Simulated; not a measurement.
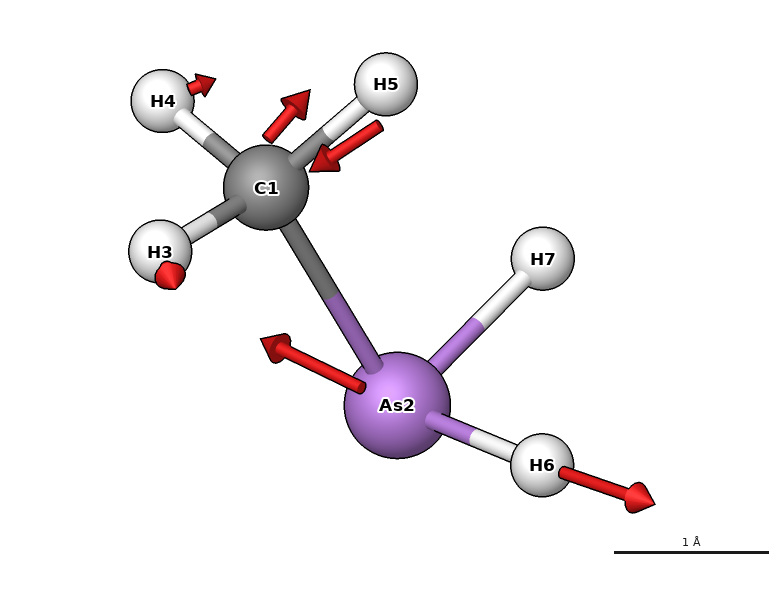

Arrows show the forces on the atoms, 0.4 Å of arrow for 1 eV/Å; forces under a tenth of the largest aren't drawn. Level of theory: ωB97M-V/def2-TZVPP.

> Which bond do the forces act along most?

As2–H6, now 1.422 Å: the forces push its atoms apart, so a first step downhill lengthens it.

List the force components in the frame of the picture (x right, y up, z towards the viewer), in eV/Å.

```csv
atom,Fx,Fy,Fz
C1,0.71,0.82,−0.32
As2,−1.67,0.81,−1.32
H3,0.15,−0.38,0.61
H4,0.45,0.19,−0.08
H5,−1.17,−0.77,−0.45
H6,1.52,−0.52,1.40
H7,0.00,−0.14,0.15
```

The wB97M-V/def2-TZVPP run behind this (7 atoms in its input) took 3.8 s of wall time on 4 threads (processor not recorded). The program was a development build.
